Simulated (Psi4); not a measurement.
# CH2N2 (methanediimine) at BLYP/def2-TZVP

What is the energy change on altering one bond length of CH2N2 (methanediimine) at BLYP/def2-TZVP? 

The results are computed with Psi4 1.11.

1 further run of the same task is left out (set aside as unsound or not needed).

**1. The structure to begin with**

CH2N2: 5 atoms, total charge 0, spin state singlet. As SMILES, `N=C=N`. Geometry: relaxed at PBE0-D4/def2-TZVP.

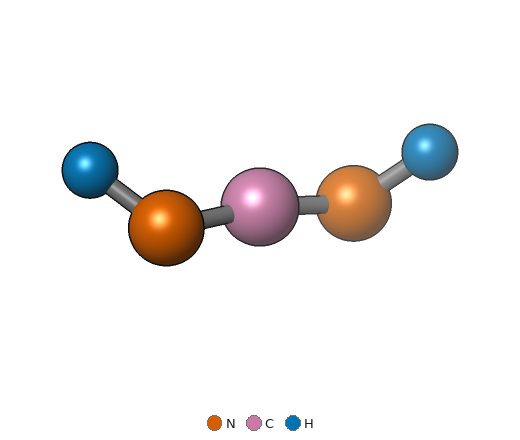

The structure, seen from a chosen angle (nitrogen orange, carbon pink, hydrogen blue).

**2. Energy and gradient at BLYP/def2-TZVP**

Contents of ch2n2.xyz:

```xyz
5
CH2N2
N     -1.223010    -0.197100    -0.034990
C     -0.008090    -0.139620    -0.075660
N      1.197320    -0.245880    -0.204970
H     -1.767940     0.622550    -0.262140
H      1.801730    -0.039940     0.577760
```

Contents of run.py:

```python
import psi4

psi4.set_memory(2200000000)
psi4.set_num_threads(1)
psi4.core.set_output_file('ch2n2.out', False)

with open('ch2n2.xyz') as f:
    atoms = ''.join(f.readlines()[2:])
mol = psi4.geometry('0 1\n' + atoms + 'symmetry c1')

options = {'puream': True, 'e_convergence': 1e-09, 'd_convergence': 1e-08, 'scf_type': 'pk', 'dft_radial_points': 99, 'dft_spherical_points': 590}
psi4.set_options(options)

e, wfn = psi4.gradient("blyp/def2-TZVP", return_wfn=True)
print('gradient / Eh bohr^-1')
print(e.np.round(6))
print(f'energy = {wfn.energy():.10f} Eh')
```

Started as:

```
$ python run.py
```

ch2n2.out:

```text
[...]
  Running in c1 symmetry.
[...]
  Nuclear repulsion =   60.379960303227129
[...]
  Multiplicity = 1
[...]
  Nalpha       = 11
  Nbeta        = 11
[...]
    Number of basis functions: 105
[...]
   @RKS iter   1:  -148.38772091228256   -7.52299e-03   9.77328e-03 ADIIS/DIIS
[...]
   @RKS iter  11:  -148.81566491924605   -1.15676e-11   3.21781e-09 DIIS
[...]
    Orbital Energies [Eh]
    ---------------------
    Doubly Occupied:
       1A    -14.015762     2A    -14.015741     3A     -9.999326
       4A     -0.875881     5A     -0.818327     6A     -0.538079
       7A     -0.497405     8A     -0.365614     9A     -0.358384
      10A     -0.249582    11A     -0.248878
[...]
  @RKS Final Energy:  -148.81566491924605
   => Energetics <=
    Nuclear Repulsion Energy =             60.3799603032271293
    One-Electron Energy =                -320.0759423213214632
    Two-Electron Energy =                 130.8231303059565107
    DFT Exchange-Correlation Energy =     -19.9428132071082125
    Empirical Dispersion Energy =           0.0000000000000000
    VV10 Nonlocal Energy =                  0.0000000000000000
    Total Energy =                       -148.8156649192460463
[...]
 Multipole Moments:
 ------------------------------------------------------------------------------------
     Multipole            Electronic (a.u.)      Nuclear  (a.u.)        Total (a.u.)
 ------------------------------------------------------------------------------------
 L = 1.  Multiply by 2.5417464519 to convert [e a0] to [Debye]
 Dipole X            :         -0.0105300            0.0505563            0.0400263
 Dipole Y            :         -0.1801948            0.8717852            0.6915903
 Dipole Z            :         -0.0976803            0.4722775            0.3745972
 Magnitude           :                                                    0.7875419
[...]
  -Total Gradient:
     Atom            X                  Y                   Z
    ------   -----------------  -----------------  -----------------
       1        0.017339276044     0.005613922943    -0.001296376970
       2       -0.000174499618    -0.002973575562    -0.001606765005
       3       -0.016799485073     0.003512568908     0.006231601068
       4        0.005347670923    -0.005047092084     0.001377007304
       5       -0.005712949804    -0.001105666767    -0.004705335608
[...]
```

On the terminal:

```text
gradient / Eh bohr^-1
[[ 0.017339  0.005614 -0.001296]
 [-0.000174 -0.002974 -0.001607]
 [-0.016799  0.003513  0.006232]
 [ 0.005348 -0.005047  0.001377]
 [-0.005713 -0.001106 -0.004705]]
energy = -148.8156649192 Eh
```

Wall time 20 s (1 thread of AMD EPYC 7R43 (Zen 3), shared host); peak memory 0.8 GiB.

**3. The distorted shape: a single-point energy at BLYP/def2-TZVP**

Contents of job.json:

```json
{
 "schema_name": "qcschema_input",
 "schema_version": 1,
 "molecule": {
  "schema_name": "qcschema_molecule",
  "schema_version": 2,
  "symbols": ["N", "C", "N", "H", "H"],
  "geometry": [-1.48738265, -1.61153198, 0.27726062, 0.80848342, -1.50291053, 0.20040546, 3.08637819, -1.70371282, -0.04395503, -3.3409224, 1.176449, -0.49537281, 4.22854755, -1.31454263, 1.4351903],
  "molecular_charge": 0,
  "molecular_multiplicity": 1,
  "fix_symmetry": "c1",
  "fix_com": true,
  "fix_orientation": true
 },
 "driver": "energy",
 "model": {
  "method": "blyp",
  "basis": "def2-TZVP"
 },
 "keywords": {
  "puream": true,
  "e_convergence": 1e-09,
  "d_convergence": 1e-08,
  "scf_type": "pk",
  "dft_radial_points": 99,
  "dft_spherical_points": 590
 }
}
```

Started as:

```
$ psi4 --qcschema job.json -n 1 --memory 2200MB
```

stdout:

```text
[...]
  Running in c1 symmetry.
[...]
  Nuclear repulsion =   58.078420034560793
[...]
  Multiplicity = 1
[...]
  Nalpha       = 11
  Nbeta        = 11
[...]
    Number of basis functions: 105
[...]
   @RKS iter   1:  -148.07023017187515    1.30309e-01   1.03108e-02 DIIS/ADIIS
[...]
   @RKS iter  14:  -148.69702346792411   -1.02318e-12   4.19260e-09 DIIS
[...]
    Orbital Energies [Eh]
    ---------------------
    Doubly Occupied:
       1A    -14.042861     2A    -14.036763     3A     -9.996070
       4A     -0.880049     5A     -0.808818     6A     -0.532764
       7A     -0.391944     8A     -0.369692     9A     -0.356676
      10A     -0.253878    11A     -0.250165
[...]
  @RKS Final Energy:  -148.69702346792411
   => Energetics <=
    Nuclear Repulsion Energy =             58.0784200345607928
    One-Electron Energy =                -315.4740909083704423
    Two-Electron Energy =                 128.4746942427909460
    DFT Exchange-Correlation Energy =     -19.7760468369054045
    Empirical Dispersion Energy =           0.0000000000000000
    VV10 Nonlocal Energy =                  0.0000000000000000
    Total Energy =                       -148.6970234679241116
[...]
 Multipole Moments:
 ------------------------------------------------------------------------------------
     Multipole            Electronic (a.u.)      Nuclear  (a.u.)        Total (a.u.)
 ------------------------------------------------------------------------------------
 L = 1.  Multiply by 2.5417464519 to convert [e a0] to [Debye]
 Dipole X            :        -16.6014745           16.9314944            0.3300200
 Dipole Y            :         33.0063699          -32.3622704            0.6440995
 Dipole Z            :         -3.3957058            3.7753894            0.3796835
 Magnitude           :                                                    0.8172741
[...]
```

The result, in JSON:

```text
{
 "driver": "energy",
 "model": {
  "method": "blyp",
  "basis": "def2-TZVP"
 },
 "success": true,
 "return_result": -148.6970234679241,
 "properties": {
  "calcinfo_nbasis": 105,
  "calcinfo_nmo": 105,
  "calcinfo_nalpha": 11,
  "calcinfo_nbeta": 11,
  "calcinfo_natom": 5,
  "nuclear_repulsion_energy": 58.07842003456079,
  "return_energy": -148.6970234679241,
  "scf_one_electron_energy": -315.47409090837044,
  "scf_two_electron_energy": 128.47469424279095,
  "scf_xc_energy": -19.776046836905405,
  "scf_dipole_moment": [0.3300199840027105, 0.644099468061647, 0.3796835452694971],
  "scf_total_energy": -148.6970234679241,
  "scf_iterations": 14
 }
}
```

Wall time 16 s (1 thread of AMD EPYC 7R43 (Zen 3), shared host); peak memory 0.81 GiB.

**4. Outcome**

At BLYP/def2-TZVP:

| quantity | value |
| --- | --- |
| first shape: total energy | -148.81566 Eh |
| first shape: dipole moment | 2.00 D |
| first shape: HOMO energy | -6.77 eV |
| first shape: LUMO energy | -0.30 eV |
| first shape: HOMO–LUMO gap | 6.48 eV |
| first shape: largest force on an atom | 0.940 eV/Å |
| distorted shape: total energy | -148.69702 Eh |
| distorted shape: dipole moment | 2.08 D |
| distorted shape: HOMO energy | -6.81 eV |
| distorted shape: LUMO energy | -4.66 eV |
| distorted shape: HOMO–LUMO gap | 2.15 eV |
| energy change with the N1–H4 bond stretched from 1.010 to 1.818 Å | 3.228 eV |

One bond (distorted shape) is far stretched, which a spin-restricted single reference describes badly; a broken-symmetry solution may lie lower. With the N1–H4 bond stretched from 1.010 to 1.818 Å the energy rises by 3.23 eV (311 kJ/mol). The first shape isn't relaxed at this level, so the change isn't measured from a minimum. A restricted reference can't describe the breaking bond well at this length. The largest force (first shape) is 0.94 eV/Å: the shape isn't a stationary point for this species at this level.
